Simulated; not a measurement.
# TiSi₂N₄ monolayer: how its atoms lie

TiSi₂N₄ monolayer; a = 2.921 Å in the plane. The atoms were relaxed with PBE with D3(BJ) dispersion.

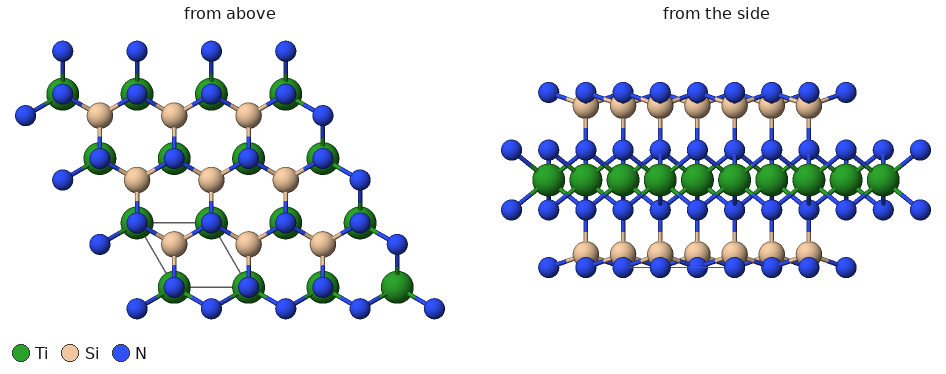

From bottom to top the planes hold N, Si, N, Ti, N, Si, N, and the layer measures 6.88 Å from the lowest to the highest nuclei. Around each Ti lie six N, at the corners of a trigonal prism, 2.06 Å away. Around each Si lie four N, at the corners of a tetrahedron, 1.74–1.76 Å away. Seen from above, the lower neighbours of Ti hide right under the upper ones, as in any trigonal prism that stands upright.

Measured cost: 60 s on 4 threads of Arm Neoverse V2, shared host (relaxation of atoms, PBE-D3(BJ), TiSi2N4, 7 atoms, charge -0.01478, k-mesh 24×24×1, cutoff 420 eV).
